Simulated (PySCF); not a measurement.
Property calculation, with input and output: AlHOF (part 2 of 2)

AlHOF, multiplicity 2; CCSD/def2-TZVP, UHF (PySCF 2.14.0). The geometry comes from this level: PBE0-D4/def2-TZVP.

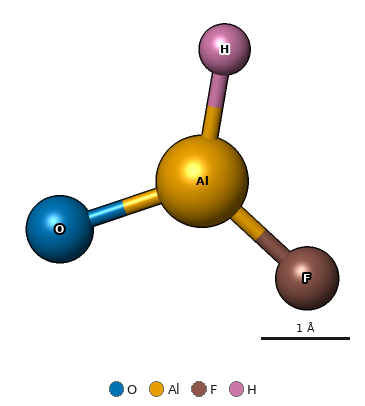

Fig. 1: The structure as given in the input (ball-and-stick view, seen at a tilt). Sticks mark near contacts.

**Log, continued**
```
 ** Mulliken spin pop alpha/beta on meta-lowdin orthogonal AOs **
 ** Mulliken Spin Density (per AO)  **
spin_pop of  0 O 1s       -0.00000
spin_pop of  0 O 2s        0.01668
spin_pop of  0 O 3s       -0.00035
spin_pop of  0 O 4s       -0.00014
spin_pop of  0 O 5s       -0.00001
spin_pop of  0 O 2px       0.71416
spin_pop of  0 O 2py       0.14998
spin_pop of  0 O 2pz       0.14468
spin_pop of  0 O 3px      -0.00030
spin_pop of  0 O 3py      -0.00110
spin_pop of  0 O 3pz      -0.00091
spin_pop of  0 O 4px       0.00022
spin_pop of  0 O 4py      -0.00007
spin_pop of  0 O 4pz      -0.00008
spin_pop of  0 O 3dxy      0.00039
spin_pop of  0 O 3dyz     -0.00016
spin_pop of  0 O 3dz^2     0.00016
spin_pop of  0 O 3dxz      0.00029
spin_pop of  0 O 3dx2-y2   -0.00028
spin_pop of  0 O 4dxy      0.00005
spin_pop of  0 O 4dyz      0.00000
spin_pop of  0 O 4dz^2     0.00003
spin_pop of  0 O 4dxz      0.00005
spin_pop of  0 O 4dx2-y2   -0.00001
spin_pop of  0 O 4f-3      0.00001
spin_pop of  0 O 4f-2      0.00003
spin_pop of  0 O 4f-1     -0.00003
spin_pop of  0 O 4f+0     -0.00001
spin_pop of  0 O 4f+1     -0.00000
spin_pop of  0 O 4f+2     -0.00003
spin_pop of  0 O 4f+3      0.00002
spin_pop of  1 Al 1s       -0.00000
spin_pop of  1 Al 2s       -0.00001
spin_pop of  1 Al 3s       -0.00982
spin_pop of  1 Al 4s       -0.00050
spin_pop of  1 Al 5s       -0.00000
spin_pop of  1 Al 2px      -0.00000
spin_pop of  1 Al 2py       0.00000
spin_pop of  1 Al 2pz       0.00000
spin_pop of  1 Al 3px       0.00004
spin_pop of  1 Al 3py      -0.01352
spin_pop of  1 Al 3pz      -0.00612
spin_pop of  1 Al 4px       0.00016
spin_pop of  1 Al 4py      -0.00049
spin_pop of  1 Al 4pz      -0.00074
spin_pop of  1 Al 5px       0.00005
spin_pop of  1 Al 5py      -0.00003
spin_pop of  1 Al 5pz      -0.00004
spin_pop of  1 Al 6px       0.00001
spin_pop of  1 Al 6py      -0.00001
spin_pop of  1 Al 6pz      -0.00002
spin_pop of  1 Al 3dxy      0.00023
spin_pop of  1 Al 3dyz     -0.00036
spin_pop of  1 Al 3dz^2    -0.00101
spin_pop of  1 Al 3dxz      0.00001
spin_pop of  1 Al 3dx2-y2   -0.00071
spin_pop of  1 Al 4dxy      0.00022
spin_pop of  1 Al 4dyz     -0.00014
spin_pop of  1 Al 4dz^2     0.00020
spin_pop of  1 Al 4dxz      0.00019
spin_pop of  1 Al 4dx2-y2   -0.00001
spin_pop of  1 Al 4f-3     -0.00005
spin_pop of  1 Al 4f-2      0.00013
spin_pop of  1 Al 4f-1      0.00006
spin_pop of  1 Al 4f+0     -0.00002
spin_pop of  1 Al 4f+1     -0.00006
spin_pop of  1 Al 4f+2     -0.00005
spin_pop of  1 Al 4f+3      0.00001
spin_pop of  2 F 1s       -0.00000
spin_pop of  2 F 2s        0.00065
spin_pop of  2 F 3s        0.00009
spin_pop of  2 F 4s       -0.00000
spin_pop of  2 F 5s        0.00000
spin_pop of  2 F 2px       0.00002
spin_pop of  2 F 2py       0.00007
spin_pop of  2 F 2pz       0.00124
spin_pop of  2 F 3px      -0.00003
spin_pop of  2 F 3py      -0.00007
spin_pop of  2 F 3pz      -0.00005
spin_pop of  2 F 4px       0.00001
spin_pop of  2 F 4py      -0.00000
spin_pop of  2 F 4pz       0.00002
spin_pop of  2 F 3dxy     -0.00000
spin_pop of  2 F 3dyz     -0.00000
spin_pop of  2 F 3dz^2    -0.00000
spin_pop of  2 F 3dxz      0.00001
spin_pop of  2 F 3dx2-y2    0.00000
spin_pop of  2 F 4dxy     -0.00000
spin_pop of  2 F 4dyz     -0.00000
spin_pop of  2 F 4dz^2    -0.00000
spin_pop of  2 F 4dxz      0.00000
spin_pop of  2 F 4dx2-y2   -0.00000
spin_pop of  2 F 4f-3     -0.00000
spin_pop of  2 F 4f-2     -0.00000
spin_pop of  2 F 4f-1      0.00000
spin_pop of  2 F 4f+0      0.00000
spin_pop of  2 F 4f+1      0.00000
spin_pop of  2 F 4f+2      0.00000
spin_pop of  2 F 4f+3     -0.00000
spin_pop of  3 H 1s        0.00708
spin_pop of  3 H 2s       -0.00001
spin_pop of  3 H 3s        0.00006
spin_pop of  3 H 2px       0.00008
spin_pop of  3 H 2py      -0.00000
spin_pop of  3 H 2pz      -0.00000
 ** Mulliken Spin Density (per atom)  **
spin density of  0 O =      1.02326
spin density of  1 Al =     -0.03243
spin density of  2 F =      0.00196
spin density of  3 H =      0.00721
 ** Mulliken pop alpha/beta on meta-lowdin orthogonal AOs **
 ** Mulliken pop       alpha | beta **
pop of  0 O 1s        0.99999 | 1.00000
pop of  0 O 2s        0.91307 | 0.89639
pop of  0 O 3s        0.00034 | 0.00069
pop of  0 O 4s        0.00031 | 0.00046
pop of  0 O 5s        0.00002 | 0.00002
pop of  0 O 2px       0.96871 | 0.25456
pop of  0 O 2py       0.94251 | 0.79254
pop of  0 O 2pz       0.93406 | 0.78937
pop of  0 O 3px       0.00070 | 0.00100
pop of  0 O 3py       0.00058 | 0.00168
pop of  0 O 3pz       0.00028 | 0.00119
pop of  0 O 4px       0.00036 | 0.00014
pop of  0 O 4py       0.00070 | 0.00077
pop of  0 O 4pz       0.00091 | 0.00099
pop of  0 O 3dxy      0.00069 | 0.00030
pop of  0 O 3dyz      0.00217 | 0.00234
pop of  0 O 3dz^2     0.00146 | 0.00129
pop of  0 O 3dxz      0.00092 | 0.00064
pop of  0 O 3dx2-y2    0.00076 | 0.00104
pop of  0 O 4dxy      0.00006 | 0.00002
pop of  0 O 4dyz      0.00032 | 0.00031
pop of  0 O 4dz^2     0.00019 | 0.00016
pop of  0 O 4dxz      0.00011 | 0.00006
pop of  0 O 4dx2-y2    0.00010 | 0.00011
pop of  0 O 4f-3      0.00003 | 0.00001
pop of  0 O 4f-2      0.00004 | 0.00001
pop of  0 O 4f-1      0.00004 | 0.00007
pop of  0 O 4f+0      0.00001 | 0.00002
pop of  0 O 4f+1      0.00001 | 0.00001
pop of  0 O 4f+2      0.00003 | 0.00005
pop of  0 O 4f+3      0.00003 | 0.00000
pop of  1 Al 1s        0.99999 | 0.99999
pop of  1 Al 2s        0.99962 | 0.99963
pop of  1 Al 3s        0.32249 | 0.33231
pop of  1 Al 4s        0.00342 | 0.00392
pop of  1 Al 5s        0.00004 | 0.00004
pop of  1 Al 2px       0.99999 | 0.99999
pop of  1 Al 2py       0.99999 | 0.99999
pop of  1 Al 2pz       0.99999 | 0.99999
pop of  1 Al 3px       0.19778 | 0.19774
pop of  1 Al 3py       0.15958 | 0.17311
pop of  1 Al 3pz       0.12057 | 0.12670
pop of  1 Al 4px       0.00485 | 0.00469
pop of  1 Al 4py       0.00371 | 0.00420
pop of  1 Al 4pz       0.00412 | 0.00486
pop of  1 Al 5px       0.00056 | 0.00051
pop of  1 Al 5py       0.00043 | 0.00046
pop of  1 Al 5pz       0.00020 | 0.00024
pop of  1 Al 6px       0.00017 | 0.00016
pop of  1 Al 6py       0.00011 | 0.00013
pop of  1 Al 6pz       0.00028 | 0.00031
pop of  1 Al 3dxy      0.00415 | 0.00392
pop of  1 Al 3dyz      0.00282 | 0.00318
pop of  1 Al 3dz^2     0.00576 | 0.00677
pop of  1 Al 3dxz      0.00279 | 0.00278
pop of  1 Al 3dx2-y2    0.00235 | 0.00306
pop of  1 Al 4dxy      0.00075 | 0.00054
pop of  1 Al 4dyz      0.00069 | 0.00083
pop of  1 Al 4dz^2     0.00089 | 0.00069
pop of  1 Al 4dxz      0.00091 | 0.00072
pop of  1 Al 4dx2-y2    0.00041 | 0.00041
pop of  1 Al 4f-3      0.00025 | 0.00029
pop of  1 Al 4f-2      0.00050 | 0.00038
pop of  1 Al 4f-1      0.00025 | 0.00018
pop of  1 Al 4f+0      0.00047 | 0.00048
pop of  1 Al 4f+1      0.00041 | 0.00047
pop of  1 Al 4f+2      0.00026 | 0.00031
pop of  1 Al 4f+3      0.00008 | 0.00007
pop of  2 F 1s        1.00000 | 1.00000
pop of  2 F 2s        0.91656 | 0.91590
pop of  2 F 3s        0.00041 | 0.00032
pop of  2 F 4s        0.00014 | 0.00014
pop of  2 F 5s        0.00002 | 0.00001
pop of  2 F 2px       0.95358 | 0.95356
pop of  2 F 2py       0.96616 | 0.96610
pop of  2 F 2pz       0.95265 | 0.95141
pop of  2 F 3px       0.00072 | 0.00075
pop of  2 F 3py       0.00086 | 0.00093
pop of  2 F 3pz       0.00044 | 0.00050
pop of  2 F 4px       0.00089 | 0.00088
pop of  2 F 4py       0.00050 | 0.00050
pop of  2 F 4pz       0.00092 | 0.00090
pop of  2 F 3dxy      0.00044 | 0.00045
pop of  2 F 3dyz      0.00044 | 0.00044
pop of  2 F 3dz^2     0.00078 | 0.00078
pop of  2 F 3dxz      0.00157 | 0.00156
pop of  2 F 3dx2-y2    0.00063 | 0.00063
pop of  2 F 4dxy      0.00007 | 0.00007
pop of  2 F 4dyz      0.00007 | 0.00007
pop of  2 F 4dz^2     0.00012 | 0.00012
pop of  2 F 4dxz      0.00027 | 0.00027
pop of  2 F 4dx2-y2    0.00011 | 0.00011
pop of  2 F 4f-3      0.00000 | 0.00000
pop of  2 F 4f-2      0.00001 | 0.00001
pop of  2 F 4f-1      0.00000 | 0.00000
pop of  2 F 4f+0      0.00001 | 0.00001
pop of  2 F 4f+1      0.00003 | 0.00003
pop of  2 F 4f+2      0.00002 | 0.00002
pop of  2 F 4f+3      0.00001 | 0.00001
pop of  3 H 1s        0.58654 | 0.57946
pop of  3 H 2s        0.00065 | 0.00066
pop of  3 H 3s        0.00077 | 0.00071
pop of  3 H 2px       0.00155 | 0.00147
pop of  3 H 2py       0.00092 | 0.00092
pop of  3 H 2pz       0.00002 | 0.00002
In total            16.00000 | 15.00000
 ** Mulliken atomic charges   ( Nelec_alpha | Nelec_beta ) **
charge of  0O =     -0.51570  (     4.76948      3.74622 )
charge of  1Al =      1.28433  (     5.84162      5.87405 )
charge of  2F =     -0.59492  (     4.79844      4.79648 )
charge of  3H =     -0.17371  (     0.59046      0.58325 )
Dipole moment(X, Y, Z, Debye):  1.08245,  0.99548, -0.26069
Traceless quadrupole moment (Debye*A):

cycle = 1  norm(lambda1,lambda2) = 0.0277049
cycle = 2  norm(lambda1,lambda2) = 0.00640441
cycle = 3  norm(lambda1,lambda2) = 0.00406113
cycle = 4  norm(lambda1,lambda2) = 0.00166727
cycle = 5  norm(lambda1,lambda2) = 0.000455452
cycle = 6  norm(lambda1,lambda2) = 0.000214353
cycle = 7  norm(lambda1,lambda2) = 9.82469e-05
cycle = 8  norm(lambda1,lambda2) = 5.51595e-05
cycle = 9  norm(lambda1,lambda2) = 3.22303e-05
cycle = 10  norm(lambda1,lambda2) = 1.77339e-05
cycle = 11  norm(lambda1,lambda2) = 1.39817e-05
cycle = 12  norm(lambda1,lambda2) = 1.1565e-05
cycle = 13  norm(lambda1,lambda2) = 9.44191e-06
cycle = 14  norm(lambda1,lambda2) = 6.94536e-06
cycle = 15  norm(lambda1,lambda2) = 4.47267e-06
cycle = 16  norm(lambda1,lambda2) = 2.18638e-06
cycle = 17  norm(lambda1,lambda2) = 1.30334e-06
cycle = 18  norm(lambda1,lambda2) = 6.38695e-07
Dipole moment(X, Y, Z, Debye):  0.99073,  0.92166, -0.25320
```

The run was set up as follows.

**Input (calc.py)**
```python
from pyscf import gto, cc

molecule = gto.Mole()
molecule.atom = 'mol.xyz'
molecule.max_memory = 1860
molecule.spin = 1
molecule.basis = 'def2-tzvp'
molecule.verbose = 4
molecule.build()

mf = molecule.UHF()
mf.max_cycle = 100
mf = mf.newton()
mf.kernel()

mycc = cc.CCSD(mf, frozen=7)
mycc.kernel()
e_tot = mycc.e_tot
print('E = %.10f Eh' % e_tot)
mf.analyze()
quad = mf.quad_moment()
dm_corr = mycc.make_rdm1(ao_repr=True)
dip_corr = mf.dip_moment(molecule, dm_corr)
```

**File mol.xyz**
```
4

O     -0.128300    -1.061600     1.299400
Al     0.038200     0.026100    -0.037000
F     -1.126500    -0.010300    -1.192200
H      1.272100     0.985600    -0.090400
```

Command:
```bash
OMP_NUM_THREADS=1 python calc.py
```

**Results in brief**

| quantity | value |
| --- | --- |
| outcome | converged |
| total energy | −417.488429 hartree |
| SCF energy | −416.961632 hartree |
| correlation energy | −0.526796 hartree |
| basis functions | 105 |
| T1 diagnostic | 0.014 |
| ⟨S²⟩ | 0.758 |
| hardware | 1 thread of Arm Neoverse V2, 24 GiB of memory available, shared host |
| wall time | 3.9 min |
| peak memory | 4.1 GiB |

**Remarks**

Also noted for this run: the logged alpha LUMO, the gap or both are in doubt.
